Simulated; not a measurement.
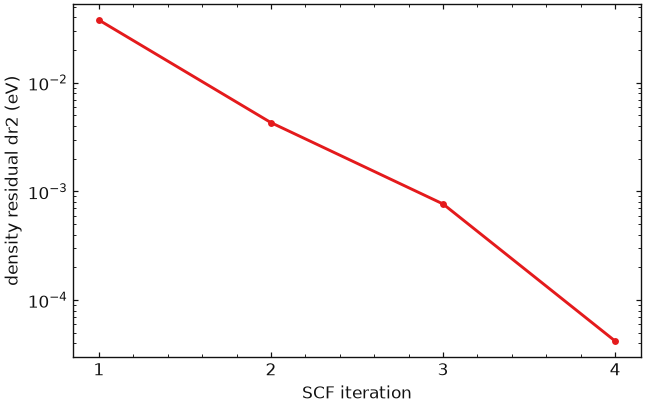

The plot shows the SCF iterations of a calculation: density residual dr2. The starting density is a sum of atomic densities corrected by a trained network.

Si₆Ga₂C₆N₂ (interface cell, 16 atoms in the cell), run with an electronic-structure code.

```
crystal:
  lattice:
    - [0.000000, 0.000000, 5.047570]
    - [3.076017, 0.000000, 0.000000]
    - [0.000000, 10.817388, 0.000000]
  atoms:
    - { symbol: Si, position: [0.006559, 0.990110, 0.161693] }
    - { symbol: Si, position: [0.997710, 0.488089, 0.414758] }
    - { symbol: Si, position: [0.001322, 0.029786, 0.660880] }
    - { symbol: Si, position: [0.495101, 0.507542, 0.075802] }
    - { symbol: Si, position: [0.502426, 0.982730, 0.333698] }
    - { symbol: Si, position: [0.508715, 0.525648, 0.582298] }
    - { symbol: Ga, position: [0.997563, 0.503978, 0.905328] }
    - { symbol: Ga, position: [0.506984, 0.986276, 0.820632] }
    - { symbol: C, position: [0.386182, 0.022469, 0.170568] }
    - { symbol: C, position: [0.374147, 0.480979, 0.416711] }
    - { symbol: C, position: [0.380917, 0.998718, 0.655578] }
    - { symbol: C, position: [0.883945, 0.485554, 0.078538] }
    - { symbol: C, position: [0.874166, 0.983886, 0.320703] }
    - { symbol: C, position: [0.866397, 0.491871, 0.569075] }
    - { symbol: N, position: [0.365239, 0.510206, 0.909665] }
    - { symbol: N, position: [0.871664, 0.010820, 0.819639] }
kpoints:
  mp_grid: { grid: [3, 4, 1] }
hamiltonian:
  xc: revpbe
scf:
  occupations: { method: fermi_dirac, width: 0.01 }
  max_iter: 4
output:
  forces: true
  eigenvalues: true
  stress: true
```

Command:
```bash
dft run in.yaml --threads 7 --pin off --max-ram 13300MiB --runs-dir r --events-out ev --progress --plain
```

### How did this run end?

It did not converge: it stopped after 4 iterations. The residual is still falling at the last step (down to 4 × 10⁻⁵).

### Read the residual at the first and at the last step drawn.

It starts near 0.04 and ends near 4 × 10⁻⁵ eV.

Run time: the revPBE single point behind this (16 atoms in its input) lasted 1.6 s of wall time on 7 threads of Arm Neoverse V2. The host was shared, and the program was a development build.
